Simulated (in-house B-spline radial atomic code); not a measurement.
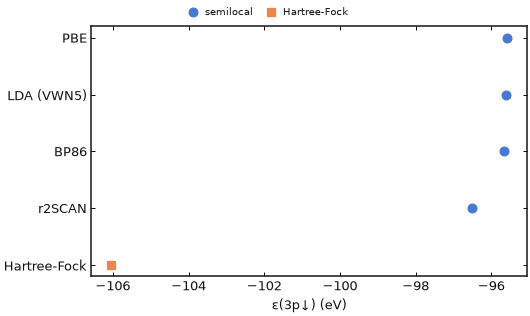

The V⁴⁺ ion; electrons: [Ar] 3d1 (high spin). All runs are non-relativistic, spin-polarised and spherical, computed with an in-house B-spline radial code. Hartree-Fock is the average over the configuration. The plot shows the eigenvalue (eV) of the 3p down orbital by 5 methods.

How much do the methods differ, and in which order?

The deepest is Hartree-Fock (−106.0) and the shallowest PBE (−95.58), a spread of 10.5 eV. In order (eV): Hartree-Fock (−106.0), r2SCAN (−96.52), BP86 (−95.66), LDA (VWN5) (−95.60), PBE (−95.58). On the whole, exact exchange removes self-interaction and deepens occupied levels.

Timing: 5 timed runs behind this took 0.15 to 0.45 s of wall time each (median 0.24 s), on one thread (processor not recorded).
